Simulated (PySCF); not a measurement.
# TMS (C4H12Si): NMR shifts in solvents

Aim: compute the NMR shifts of TMS (C4H12Si) (`C[Si](C)(C)C`), and see what a dielectric continuum does where one was used.

Programs: PySCF 2.14.0, with density-fitted response routines of our own. Each step states its level of theory. These are calculated values for one molecule, in the gas phase or a continuum, unless marked as measured. Atoms are numbered from 0 throughout.

### Step 1. The starting structure

17 atoms, charge 0, multiplicity 1; geometry from: GFN2-xTB.

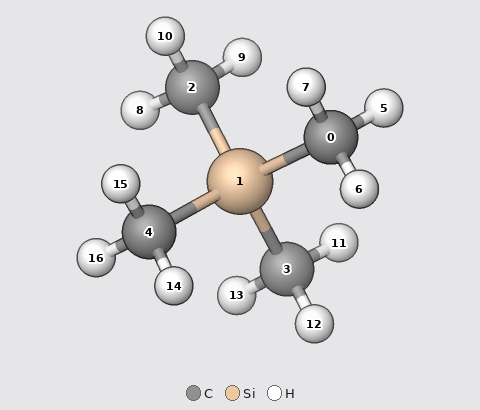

The starting geometry (carbon grey, silicon light orange, hydrogen white), atoms numbered.

### Step 2. Nuclear shieldings: wB97X-D/pcSseg-1 in chloroform

Job settings and geometry (Å):

```
{"job": {"kind": "nmr", "xc": "wB97X-D", "basis": "pcSseg-1", "solvent": "chloroform", "pop": false}, "charge": 0, "multiplicity": 1}
C     -0.406572    -1.213421    -1.419378
Si    -0.001168    -0.000673    -0.001754
C      0.008130     1.785545    -0.675355
C     -1.319794    -0.154927     1.370252
C      1.716091    -0.415535     0.721562
H     -1.379676    -1.003559    -1.853159
H     -0.418731    -2.241638    -1.070248
H      0.327027    -1.147965    -2.217335
H      0.242457     2.501867     0.106393
H     -0.958122     2.057909    -1.089187
H      0.746490     1.907664    -1.462097
H     -2.312057     0.075313     0.994143
H     -1.350945    -1.160472     1.779082
H     -1.116988     0.525824     2.191677
H      1.746276    -1.426357     1.117085
H      2.493128    -0.336762    -0.032799
H      1.977455     0.259220     1.531210
```

With the program's defaults for keys left out, this is: GIAO wB97X-D/pcSseg-1 NMR shielding, non-relativistic, IEF-PCM chloroform.

Started as:

```bash
OMP_NUM_THREADS=1 python probes_run.py task.json out
```

This one command runs all jobs of the session in turn.

Standard output:

```text
coarse grid: 13408 points
cycle   1  E = -449.0323636192  dE =  1.273e-01  |g| = 3.855e-01  |ddm| = 3.355e+00
cycle   2  E = -449.0542846029  dE = -2.192e-02  |g| = 2.686e-01  |ddm| = 4.705e-01
cycle   3  E = -449.0716203694  dE = -1.734e-02  |g| = 1.554e-02  |ddm| = 1.844e-01
cycle   4  E = -449.0717277971  dE = -1.074e-04  |g| = 1.317e-03  |ddm| = 3.954e-02
cycle   5  E = -449.0717288142  dE = -1.017e-06  |g| = 3.170e-04  |ddm| = 5.681e-03
final grid: 121224 points
cycle   6  E = -449.1059468892  dE = -1.823e-04  |g| = 3.727e-03  |ddm| = 3.507e-02
cycle   7  E = -449.1059504115  dE = -3.522e-06  |g| = 1.983e-03  |ddm| = 6.259e-03
cycle   8  E = -449.1059512250  dE = -8.136e-07  |g| = 4.518e-04  |ddm| = 1.582e-03
cycle   9  E = -449.1059513010  dE = -7.595e-08  |g| = 1.058e-04  |ddm| = 8.529e-04
cycle  10  E = -449.1059513043  dE = -3.365e-09  |g| = 2.112e-05  |ddm| = 1.734e-04
cycle  11  E = -449.1059513045  dE = -1.855e-10  |g| = 1.081e-05  |ddm| = 5.985e-05
converged SCF energy = -449.1059513045

GIAO shielding tensors (ppm)
atom      isotropic    diamagn.    paramagn.     s11        s22        s33       span
  0 C      187.748     255.348     -67.600    184.936    185.010    193.298      8.361
  1 Si     350.506     880.440    -529.934    350.201    350.474    350.842      0.641
  2 C      187.711     255.361     -67.650    184.870    184.975    193.288      8.419
  3 C      187.713     255.345     -67.632    184.890    184.942    193.307      8.417
  4 C      187.713     255.354     -67.641    184.861    184.975    193.304      8.443
  5 H       31.810      31.846      -0.036     27.519     29.211     38.701     11.181
  6 H       31.808      31.842      -0.034     27.514     29.204     38.706     11.192
  7 H       31.811      31.849      -0.038     27.522     29.214     38.698     11.176
  8 H       31.815      31.867      -0.052     27.527     29.218     38.699     11.173
  9 H       31.813      31.857      -0.044     27.528     29.210     38.702     11.173
 10 H       31.816      31.863      -0.047     27.528     29.215     38.703     11.175
 11 H       31.815      31.856      -0.040     27.525     29.209     38.712     11.186
 12 H       31.812      31.852      -0.041     27.523     29.206     38.705     11.182
 13 H       31.812      31.864      -0.052     27.529     29.220     38.689     11.160
 14 H       31.814      31.861      -0.047     27.530     29.208     38.704     11.174
 15 H       31.815      31.860      -0.045     27.525     29.212     38.708     11.183
 16 H       31.816      31.871      -0.054     27.530     29.222     38.697     11.166
```

Run time: 15 s. Hardware: 1 thread, shared host.

The references, computed at this level on geometries of the same kind, shield at (ppm): 1H TMS 31.81, 13C TMS 187.7, 29Si TMS 350.5. Their shielding less the atom's gives the shift. The references are single molecules in the same continuum. This molecule is itself the reference for 13C, 1H, 29Si, where its shift is zero by definition. Atoms listed in one row are averaged.

```csv
atoms,environment,σ (ppm),δ (ppm)
"C0, C2, C3, C4",methyl carbon bonded to Si,187.7,0.0
"H5, H6, H7, H8, H9 and 7 more",hydrogen on a methyl carbon bonded to Si,31.81,0.00
Si1,silicon bonded to 4 C,350.5,0.0
```

### Step 3. Nuclear shieldings: LC-wPBE/pcSseg-1 in chloroform

The job, as its differences from that of step 2:

```diff
@@ -1,2 +1,2 @@
-{"job": {"kind": "nmr", "xc": "wB97X-D", "basis": "pcSseg-1", "solvent": "chloroform", "pop": false}, "charge": 0, "multiplicity": 1}
+{"job": {"kind": "nmr", "xc": "LC-wPBE", "basis": "pcSseg-1", "solvent": "chloroform", "pop": false}, "charge": 0, "multiplicity": 1}
 C     -0.406572    -1.213421    -1.419378
```

With the program's defaults for keys left out, this is: GIAO LC-wPBE/pcSseg-1 NMR shielding, non-relativistic, IEF-PCM chloroform.

Standard output:

```text
coarse grid: 13408 points
cycle   1  E = -448.9079118202  dE =  1.999e-01  |g| = 3.275e-01  |ddm| = 3.322e+00
cycle   2  E = -448.9308212429  dE = -2.291e-02  |g| = 1.774e-01  |ddm| = 3.884e-01
cycle   3  E = -448.9380350022  dE = -7.214e-03  |g| = 2.693e-02  |ddm| = 1.344e-01
cycle   4  E = -448.9382994529  dE = -2.645e-04  |g| = 1.918e-03  |ddm| = 5.462e-02
cycle   5  E = -448.9383014063  dE = -1.953e-06  |g| = 5.864e-04  |ddm| = 7.859e-03
final grid: 121224 points
cycle   6  E = -448.9777445606  dE = -4.491e-05  |g| = 5.742e-03  |ddm| = 2.089e-02
cycle   7  E = -448.9777482315  dE = -3.671e-06  |g| = 3.631e-03  |ddm| = 5.099e-03
cycle   8  E = -448.9777508934  dE = -2.662e-06  |g| = 1.726e-04  |ddm| = 2.137e-03
cycle   9  E = -448.9777508961  dE = -2.695e-09  |g| = 6.558e-05  |ddm| = 4.396e-04
cycle  10  E = -448.9777508972  dE = -1.129e-09  |g| = 1.057e-05  |ddm| = 1.055e-04
cycle  11  E = -448.9777508973  dE = -7.753e-11  |g| = 1.924e-06  |ddm| = 5.248e-05
converged SCF energy = -448.9777508973

GIAO shielding tensors (ppm)
atom      isotropic    diamagn.    paramagn.     s11        s22        s33       span
  0 C      191.679     255.657     -63.978    189.148    189.220    196.669      7.521
  1 Si     356.632     880.255    -523.623    356.317    356.610    356.969      0.652
  2 C      191.643     255.668     -64.024    189.086    189.186    196.657      7.571
  3 C      191.646     255.654     -64.008    189.106    189.156    196.674      7.568
  4 C      191.646     255.664     -64.018    189.079    189.184    196.674      7.595
  5 H       31.757      31.765      -0.008     27.306     29.069     38.897     11.590
  6 H       31.755      31.761      -0.007     27.301     29.061     38.902     11.601
  7 H       31.758      31.770      -0.013     27.309     29.072     38.892     11.583
  8 H       31.761      31.786      -0.024     27.313     29.076     38.895     11.582
  9 H       31.760      31.776      -0.017     27.315     29.067     38.897     11.582
 10 H       31.763      31.782      -0.019     27.316     29.074     38.899     11.582
 11 H       31.762      31.775      -0.013     27.312     29.067     38.907     11.595
 12 H       31.758      31.772      -0.014     27.310     29.064     38.901     11.591
 13 H       31.759      31.784      -0.025     27.315     29.078     38.884     11.569
 14 H       31.760      31.780      -0.019     27.316     29.066     38.900     11.583
 15 H       31.762      31.780      -0.018     27.312     29.070     38.903     11.591
 16 H       31.763      31.790      -0.027     27.317     29.079     38.892     11.576
```

Run time: 14 s. Hardware: 1 thread, shared host.

In short: δ C0 0.0, Si1 0.0, H5 0.00 ppm (means over like atoms).

### Step 4. NMR shieldings: HSE06/pcSseg-1 in chloroform

The job, as its differences from that of step 3:

```diff
@@ -1,2 +1,2 @@
-{"job": {"kind": "nmr", "xc": "LC-wPBE", "basis": "pcSseg-1", "solvent": "chloroform", "pop": false}, "charge": 0, "multiplicity": 1}
+{"job": {"kind": "nmr", "xc": "HSE06", "basis": "pcSseg-1", "solvent": "chloroform", "pop": false}, "charge": 0, "multiplicity": 1}
 C     -0.406572    -1.213421    -1.419378
```

Level: GIAO HSE06/pcSseg-1 NMR shielding, non-relativistic, IEF-PCM chloroform.

Standard output:

```text
coarse grid: 13408 points
cycle   1  E = -448.7257619944  dE = -8.783e-03  |g| = 6.166e-01  |ddm| = 3.434e+00
cycle   2  E = -448.6945819962  dE =  3.118e-02  |g| = 7.000e-01  |ddm| = 1.053e+00
cycle   3  E = -448.8246908534  dE = -1.301e-01  |g| = 1.182e-02  |ddm| = 5.928e-01
cycle   4  E = -448.8247195267  dE = -2.867e-05  |g| = 7.037e-03  |ddm| = 2.302e-02
cycle   5  E = -448.8247319243  dE = -1.240e-05  |g| = 3.599e-04  |ddm| = 9.173e-03
cycle   6  E = -448.8247319648  dE = -4.049e-08  |g| = 8.430e-05  |ddm| = 5.684e-04
final grid: 121224 points
cycle   7  E = -448.8585615022  dE = -3.223e-05  |g| = 7.548e-03  |ddm| = 2.259e-02
cycle   8  E = -448.8585562631  dE =  5.239e-06  |g| = 8.666e-03  |ddm| = 1.199e-02
cycle   9  E = -448.8585751141  dE = -1.885e-05  |g| = 2.246e-04  |ddm| = 6.497e-03
cycle  10  E = -448.8585751188  dE = -4.664e-09  |g| = 4.254e-05  |ddm| = 1.790e-04
cycle  11  E = -448.8585751191  dE = -3.116e-10  |g| = 1.796e-05  |ddm| = 6.259e-05
converged SCF energy = -448.8585751191

GIAO shielding tensors (ppm)
atom      isotropic    diamagn.    paramagn.     s11        s22        s33       span
  0 C      186.924     254.755     -67.831    183.741    183.823    193.208      9.467
  1 Si     346.228     880.651    -534.423    345.906    346.207    346.571      0.665
  2 C      186.887     254.767     -67.880    183.678    183.785    193.198      9.521
  3 C      186.891     254.753     -67.862    183.704    183.752    193.216      9.512
  4 C      186.890     254.760     -67.870    183.669    183.787    193.215      9.546
  5 H       31.697      31.660       0.037     27.412     29.096     38.583     11.171
  6 H       31.695      31.656       0.039     27.407     29.088     38.588     11.181
  7 H       31.698      31.664       0.034     27.416     29.099     38.579     11.163
  8 H       31.701      31.680       0.022     27.420     29.103     38.582     11.162
  9 H       31.699      31.671       0.029     27.421     29.094     38.583     11.162
 10 H       31.703      31.676       0.026     27.422     29.101     38.585     11.162
 11 H       31.702      31.669       0.033     27.418     29.093     38.593     11.175
 12 H       31.698      31.667       0.032     27.416     29.091     38.587     11.171
 13 H       31.699      31.677       0.022     27.422     29.105     38.570     11.149
 14 H       31.700      31.674       0.026     27.422     29.092     38.586     11.163
 15 H       31.701      31.674       0.028     27.419     29.097     38.589     11.170
 16 H       31.703      31.683       0.020     27.424     29.106     38.579     11.156
```

It took 16 s on 1 thread, shared host.

In short: δ C0 0.0, Si1 0.0, H5 0.00 ppm (means over like atoms).

### Step 5. NMR shieldings: revPBE/pcSseg-1 in chloroform

The job, as its differences from that of step 4:

```diff
@@ -1,2 +1,2 @@
-{"job": {"kind": "nmr", "xc": "HSE06", "basis": "pcSseg-1", "solvent": "chloroform", "pop": false}, "charge": 0, "multiplicity": 1}
+{"job": {"kind": "nmr", "xc": "revPBE", "basis": "pcSseg-1", "solvent": "chloroform", "pop": false}, "charge": 0, "multiplicity": 1}
 C     -0.406572    -1.213421    -1.419378
```

Level: GIAO revPBE/pcSseg-1 NMR shielding, non-relativistic, IEF-PCM chloroform.

Standard output:

```text
coarse grid: 13408 points
cycle   1  E = -448.8361362086  dE = -3.783e-02  |g| = 8.049e-01  |ddm| = 3.511e+00
cycle   2  E = -448.6405711052  dE =  1.956e-01  |g| = 1.149e+00  |ddm| = 1.733e+00
cycle   3  E = -449.0065715956  dE = -3.660e-01  |g| = 2.561e-02  |ddm| = 1.111e+00
cycle   4  E = -449.0066945473  dE = -1.230e-04  |g| = 1.667e-02  |ddm| = 5.246e-02
cycle   5  E = -449.0067765548  dE = -8.201e-05  |g| = 8.449e-04  |ddm| = 2.209e-02
cycle   6  E = -449.0067765958  dE = -4.100e-08  |g| = 2.879e-04  |ddm| = 7.793e-04
final grid: 121224 points
cycle   7  E = -449.0415750296  dE = -3.431e-05  |g| = 1.369e-02  |ddm| = 3.186e-02
cycle   8  E = -449.0415196187  dE =  5.541e-05  |g| = 1.992e-02  |ddm| = 2.782e-02
cycle   9  E = -449.0416226863  dE = -1.031e-04  |g| = 6.286e-04  |ddm| = 1.659e-02
cycle  10  E = -449.0416227161  dE = -2.985e-08  |g| = 9.335e-05  |ddm| = 4.067e-04
cycle  11  E = -449.0416227180  dE = -1.905e-09  |g| = 4.063e-05  |ddm| = 1.652e-04
cycle  12  E = -449.0416227185  dE = -4.458e-10  |g| = 1.161e-05  |ddm| = 4.752e-05
converged SCF energy = -449.0416227185

GIAO shielding tensors (ppm)
atom      isotropic    diamagn.    paramagn.     s11        s22        s33       span
  0 C      183.363     253.458     -70.095    179.982    180.068    190.037     10.055
  1 Si     336.270     881.430    -545.160    335.950    336.252    336.609      0.659
  2 C      183.329     253.469     -70.140    179.923    180.032    190.033     10.111
  3 C      183.335     253.454     -70.120    179.955    179.998    190.052     10.097
  4 C      183.333     253.461     -70.128    179.914    180.036    190.049     10.135
  5 H       31.747      31.685       0.062     27.699     29.271     38.272     10.572
  6 H       31.745      31.682       0.063     27.695     29.264     38.277     10.582
  7 H       31.748      31.690       0.059     27.703     29.274     38.268     10.565
  8 H       31.752      31.705       0.047     27.707     29.278     38.271     10.565
  9 H       31.750      31.696       0.053     27.708     29.269     38.272     10.564
 10 H       31.753      31.702       0.051     27.709     29.276     38.274     10.565
 11 H       31.752      31.695       0.057     27.705     29.269     38.282     10.577
 12 H       31.749      31.693       0.056     27.704     29.267     38.277     10.573
 13 H       31.749      31.702       0.047     27.708     29.280     38.260     10.551
 14 H       31.751      31.700       0.051     27.710     29.268     38.275     10.565
 15 H       31.752      31.699       0.053     27.706     29.272     38.278     10.572
 16 H       31.753      31.708       0.045     27.710     29.281     38.269     10.558
```

Run time: 10 s. Hardware: 1 thread, shared host.

This run: δ C0 0.0, Si1 0.0, H5 0.00 ppm (means over like atoms).

### Step 6. Shielding tensors: OLYP/pcSseg-1 in chloroform

The job, as its differences from that of step 5:

```diff
@@ -1,2 +1,2 @@
-{"job": {"kind": "nmr", "xc": "revPBE", "basis": "pcSseg-1", "solvent": "chloroform", "pop": false}, "charge": 0, "multiplicity": 1}
+{"job": {"kind": "nmr", "xc": "OLYP", "basis": "pcSseg-1", "solvent": "chloroform", "pop": false}, "charge": 0, "multiplicity": 1}
 C     -0.406572    -1.213421    -1.419378
```

Method: GIAO OLYP/pcSseg-1 NMR shielding, non-relativistic, IEF-PCM chloroform.

Standard output:

```text
coarse grid: 13408 points
cycle   1  E = -448.8726525365  dE = -5.177e-02  |g| = 7.906e-01  |ddm| = 3.507e+00
cycle   2  E = -448.6770897774  dE =  1.956e-01  |g| = 1.134e+00  |ddm| = 1.860e+00
cycle   3  E = -449.0420587597  dE = -3.650e-01  |g| = 2.674e-02  |ddm| = 1.198e+00
cycle   4  E = -449.0421854564  dE = -1.267e-04  |g| = 1.816e-02  |ddm| = 5.859e-02
cycle   5  E = -449.0422847025  dE = -9.925e-05  |g| = 1.679e-03  |ddm| = 2.494e-02
cycle   6  E = -449.0422849653  dE = -2.628e-07  |g| = 3.709e-04  |ddm| = 1.708e-03
final grid: 121224 points
cycle   7  E = -449.0643417041  dE = -6.922e-05  |g| = 1.281e-02  |ddm| = 3.495e-02
cycle   8  E = -449.0643056422  dE =  3.606e-05  |g| = 1.651e-02  |ddm| = 2.694e-02
cycle   9  E = -449.0643775064  dE = -7.186e-05  |g| = 1.635e-03  |ddm| = 1.616e-02
cycle  10  E = -449.0643779078  dE = -4.015e-07  |g| = 1.490e-04  |ddm| = 1.078e-03
cycle  11  E = -449.0643779131  dE = -5.263e-09  |g| = 5.134e-05  |ddm| = 2.440e-04
cycle  12  E = -449.0643779139  dE = -7.465e-10  |g| = 1.423e-05  |ddm| = 6.443e-05
converged SCF energy = -449.0643779139

GIAO shielding tensors (ppm)
atom      isotropic    diamagn.    paramagn.     s11        s22        s33       span
  0 C      183.946     252.722     -68.776    180.471    180.558    190.808     10.337
  1 Si     344.393     881.188    -536.795    344.079    344.375    344.726      0.647
  2 C      183.914     252.734     -68.821    180.414    180.519    190.808     10.394
  3 C      183.920     252.719     -68.800    180.449    180.484    190.826     10.377
  4 C      183.917     252.725     -68.808    180.406    180.523    190.822     10.416
  5 H       31.724      31.626       0.099     27.719     29.252     38.202     10.483
  6 H       31.723      31.623       0.099     27.715     29.245     38.207     10.492
  7 H       31.726      31.630       0.095     27.722     29.256     38.199     10.476
  8 H       31.729      31.646       0.083     27.726     29.260     38.202     10.476
  9 H       31.727      31.637       0.090     27.728     29.251     38.203     10.475
 10 H       31.730      31.642       0.088     27.729     29.257     38.204     10.475
 11 H       31.729      31.635       0.094     27.725     29.250     38.213     10.487
 12 H       31.727      31.634       0.093     27.724     29.249     38.208     10.483
 13 H       31.726      31.643       0.083     27.727     29.261     38.190     10.463
 14 H       31.728      31.641       0.088     27.730     29.250     38.206     10.476
 15 H       31.729      31.640       0.089     27.726     29.254     38.208     10.483
 16 H       31.730      31.649       0.082     27.729     29.262     38.199     10.470
```

Run time: 9.9 s. Hardware: 1 thread, shared host.

Key values: δ C0 0.0, Si1 0.0, H5 0.00 ppm (means over like atoms).

### Step 7. Nuclear shieldings: HCTH407/pcSseg-1 in chloroform

The job, as its differences from that of step 6:

```diff
@@ -1,2 +1,2 @@
-{"job": {"kind": "nmr", "xc": "OLYP", "basis": "pcSseg-1", "solvent": "chloroform", "pop": false}, "charge": 0, "multiplicity": 1}
+{"job": {"kind": "nmr", "xc": "HCTH407", "basis": "pcSseg-1", "solvent": "chloroform", "pop": false}, "charge": 0, "multiplicity": 1}
 C     -0.406572    -1.213421    -1.419378
```

With the program's defaults for keys left out, this is: GIAO HCTH407/pcSseg-1 NMR shielding, non-relativistic, IEF-PCM chloroform.

Standard output:

```text
coarse grid: 13408 points
cycle   1  E = -449.0107570263  dE = -6.069e-02  |g| = 7.968e-01  |ddm| = 3.515e+00
cycle   2  E = -448.8320096098  dE =  1.787e-01  |g| = 1.115e+00  |ddm| = 1.726e+00
cycle   3  E = -449.1834517717  dE = -3.514e-01  |g| = 2.680e-02  |ddm| = 1.092e+00
cycle   4  E = -449.1835989347  dE = -1.472e-04  |g| = 1.661e-02  |ddm| = 5.926e-02
cycle   5  E = -449.1836824954  dE = -8.356e-05  |g| = 2.032e-03  |ddm| = 2.322e-02
cycle   6  E = -449.1836828701  dE = -3.747e-07  |g| = 3.107e-04  |ddm| = 2.235e-03
final grid: 121224 points
cycle   7  E = -449.2070325024  dE = -8.861e-05  |g| = 8.332e-03  |ddm| = 3.821e-02
cycle   8  E = -449.2070175555  dE =  1.495e-05  |g| = 1.086e-02  |ddm| = 1.794e-02
cycle   9  E = -449.2070488318  dE = -3.128e-05  |g| = 1.003e-03  |ddm| = 1.009e-02
cycle  10  E = -449.2070489677  dE = -1.359e-07  |g| = 1.079e-04  |ddm| = 6.524e-04
cycle  11  E = -449.2070489697  dE = -2.010e-09  |g| = 5.028e-05  |ddm| = 1.590e-04
cycle  12  E = -449.2070489704  dE = -7.228e-10  |g| = 9.823e-06  |ddm| = 6.114e-05
converged SCF energy = -449.2070489704

GIAO shielding tensors (ppm)
atom      isotropic    diamagn.    paramagn.     s11        s22        s33       span
  0 C      184.281     253.022     -68.741    180.623    180.710    191.511     10.888
  1 Si     343.237     881.574    -538.337    342.927    343.216    343.570      0.643
  2 C      184.246     253.035     -68.788    180.560    180.669    191.510     10.950
  3 C      184.252     253.018     -68.766    180.595    180.634    191.528     10.933
  4 C      184.249     253.025     -68.776    180.552    180.672    191.523     10.971
  5 H       31.652      31.581       0.071     27.625     29.163     38.168     10.543
  6 H       31.650      31.579       0.072     27.621     29.156     38.174     10.553
  7 H       31.653      31.586       0.067     27.628     29.166     38.165     10.537
  8 H       31.657      31.602       0.054     27.633     29.170     38.168     10.535
  9 H       31.655      31.593       0.062     27.634     29.161     38.169     10.534
 10 H       31.658      31.598       0.059     27.635     29.167     38.170     10.535
 11 H       31.657      31.591       0.066     27.631     29.161     38.179     10.547
 12 H       31.654      31.590       0.065     27.631     29.159     38.174     10.543
 13 H       31.654      31.599       0.055     27.634     29.171     38.156     10.522
 14 H       31.656      31.596       0.060     27.636     29.160     38.172     10.535
 15 H       31.657      31.596       0.061     27.632     29.164     38.175     10.543
 16 H       31.658      31.605       0.053     27.636     29.173     38.165     10.529
```

It took 10 s on 1 thread, shared host.

In short: δ C0 0.0, Si1 0.0, H5 0.00 ppm (means over like atoms).

(Continued in part 2 of 2.)
